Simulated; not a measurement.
**Run report: CH8AlBNP, single-point calculation**

The run: single-point calculation of CH8AlBNP, SMILES C[B]([AlH2])NP. Method and program: RKS M06-2X/cc-pVDZ.

The geometry comes from this level: PBE0-D4/def2-TZVP.

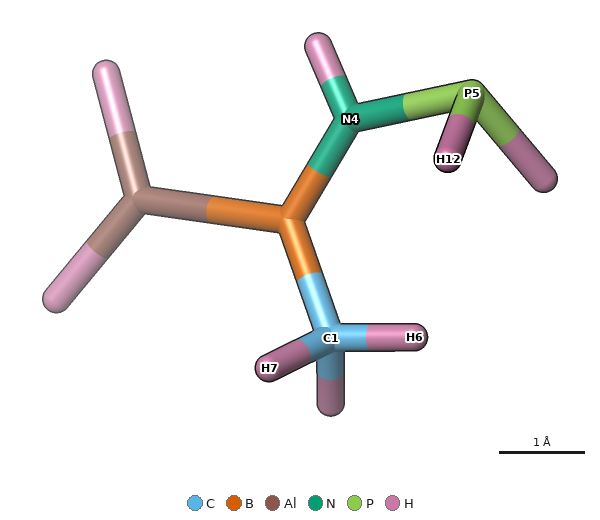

Fig. 1: The structure as given in the input (stick view, seen at a tilt; atoms are numbered from 1 in the order of the input). Sticks mark near contacts.

What the run reported:

| quantity | value |
| --- | --- |
| outcome | refused by the program |
| hardware | 4 threads of Arm Neoverse V2, 23 GiB of memory available, shared host |

What went wrong:

This input holds a deliberate fault: method. The program refused the input: “YAML parse error: error: line 19 column 19: hamiltonian.xc: no functional is named "M06-2X" …”

Input:
```yaml
crystal:
  periodic: [false, false, false]
  atoms:
    - {symbol: C, position_ang: [-1.206742, 0.442814, -0.717406]}
    - {symbol: B, position_ang: [0.014673, -0.322283, -0.097294]}
    - {symbol: Al, position_ang: [0.500274, -2.373191, -0.551117]}
    - {symbol: N, position_ang: [0.901246, 0.309576, 0.803323]}
    - {symbol: P, position_ang: [0.940564, 1.923822, 1.442942]}
    - {symbol: H, position_ang: [-1.404170, 1.432808, -0.297288]}
    - {symbol: H, position_ang: [-1.041053, 0.566742, -1.795539]}
    - {symbol: H, position_ang: [-2.122160, -0.153093, -0.641640]}
    - {symbol: H, position_ang: [-0.334469, -3.317829, -1.530258]}
    - {symbol: H, position_ang: [1.794662, -3.021810, 0.136645]}
    - {symbol: H, position_ang: [1.675908, -0.231797, 1.158101]}
    - {symbol: H, position_ang: [0.714569, 2.657862, 0.247918]}
    - {symbol: H, position_ang: [-0.412903, 2.051579, 1.856313]}
basis:
  gaussian: {orbitals: cc-pVDZ, nuclear_model: gaussian, point_charges: [{charge: 1.00, position_ang: [6.738, 0.273, -0.512]}]}
hamiltonian: {xc: {name: M06-2X}}
scf: {lower_state_search: full}
output: {forces: true}
```

Run as:
```bash
dft run in.yaml --threads 4 --pin off --events-out ev --progress --plain --max-ram 10444MiB
```

The program's output:
```
Error: YAML parse error: error: line 19 column 19: hamiltonian.xc: no functional is named "M06-2X"; the names, which are not case-sensitive, are SVWN5, SPW92, PBE, PBE0, PBEsol, revPBE, revPBE0, RPBE, rPW86-PBE, HSE06, wPBEh, LC-wPBE, HISS, HF, BLYP, B3LYP, B3LYP5, BHLYP, CAM-B3LYP, r2SCAN, r2SCANh, r2SCAN0, r2SCAN50, B97, wB97, wB97X, wB97X-V, B97M-V, wB97M-V, B2PLYP, B2GP-PLYP, PBE0-DH, PBE-QIDH
  --> <input>:19:19
   |
17 | basis:
18 |   gaussian: {orbitals: cc-pVDZ, nuclear_model: gaussian, point_charges: [{charge: 1…
19 | hamiltonian: {xc: {name: M06-2X}}
   |                   ^ hamiltonian.xc: no functional is named "M06-2X"; the names, which are not case-sensitive, are SVWN5, SPW92, PBE, PBE0, PBEsol, revPBE, revPBE0, RPBE, rPW86-PBE, HSE06, wPBEh, LC-wPBE, HISS, HF, BLYP, B3LYP, B3LYP5, BHLYP, CAM-B3LYP, r2SCAN, r2SCANh, r2SCAN0, r2SCAN50, B97, wB97, wB97X, wB97X-V, B97M-V, wB97M-V, B2PLYP, B2GP-PLYP, PBE0-DH, PBE-QIDH
20 | scf: {lower_state_search: full}
21 | output: {forces: true}
   |
```

Cost: the run behind this (13 atoms in its input) lasted 0.05 s of wall time on 4 threads of Arm Neoverse V2. The machine was shared, so the time is rough. The program was a development build.
